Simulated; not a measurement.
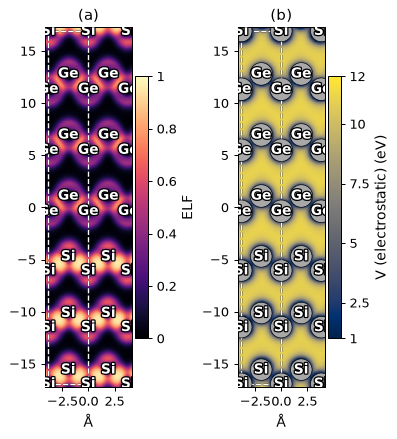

*SiGe (interface cell). (a) ELF; (b) electrostatic potential energy of an electron on the (010) plane of the calculation cell. Grey discs cover the atomic cores in the potential map.*

Level of theory: DFT r2SCAN, scalar-relativistic, plane waves, PAW.

In a PAW calculation such maps are meaningful between the atoms, not at the nuclei.

```yaml
crystal:
  lattice:
    - [3.84030, 0.00000, 0.00000]
    - [0.00000, 3.84030, 0.00000]
    - [0.00000, 0.00000, 33.83465]
  atoms:
    - { symbol: Si, position: [0.00000, 0.00000, 0.99978] }
    - { symbol: Si, position: [0.50000, 0.00000, 0.03976] }
    - { symbol: Si, position: [0.50000, 0.50000, 0.07993] }
    - { symbol: Si, position: [0.00000, 0.50000, 0.12006] }
    - { symbol: Si, position: [0.00000, 0.00000, 0.16017] }
    - { symbol: Si, position: [0.50000, 0.00000, 0.20029] }
    - { symbol: Si, position: [0.50000, 0.50000, 0.24039] }
    - { symbol: Si, position: [0.00000, 0.50000, 0.28051] }
    - { symbol: Si, position: [0.00000, 0.00000, 0.32062] }
    - { symbol: Si, position: [0.50000, 0.00000, 0.36075] }
    - { symbol: Si, position: [0.50000, 0.50000, 0.40090] }
    - { symbol: Si, position: [0.00000, 0.50000, 0.44093] }
    - { symbol: Ge, position: [0.00000, 0.00000, 0.48244] }
    - { symbol: Ge, position: [0.50000, 0.00000, 0.52579] }
    - { symbol: Ge, position: [0.50000, 0.50000, 0.56897] }
    - { symbol: Ge, position: [0.00000, 0.50000, 0.61222] }
    - { symbol: Ge, position: [0.00000, 0.00000, 0.65547] }
    - { symbol: Ge, position: [0.50000, 0.00000, 0.69873] }
    - { symbol: Ge, position: [0.50000, 0.50000, 0.74198] }
    - { symbol: Ge, position: [0.00000, 0.50000, 0.78524] }
    - { symbol: Ge, position: [0.00000, 0.00000, 0.82849] }
    - { symbol: Ge, position: [0.50000, 0.00000, 0.87173] }
    - { symbol: Ge, position: [0.50000, 0.50000, 0.91492] }
    - { symbol: Ge, position: [0.00000, 0.50000, 0.95825] }
```

> What does the map show?

The plane passes through Si and Ge nuclei.
Si–Si (2.35 Å): the ELF peaks at about 0.95 between the atoms: a shared electron pair.
Ge–Ge (2.41 Å): the ELF peaks at about 0.80 between the atoms (localised, covalent bonding).
Outside the cores the potential energy rises away from the atoms and is highest about 2.3 Å from the nearest atoms; its zero is arbitrary.

Time and hardware: the r2SCAN single point behind this (24 atoms in its input) took 53 s of wall time on 4 threads of Intel Xeon 6975P-C (Granite Rapids), with a peak memory of 3.3 GiB. Launch command: `dft run input.yaml --threads 4 --pin off --max-ram 11264MiB --backend cpu --events-out ev --progress --plain --runs-dir out`. The host was shared, and the program was a development build.
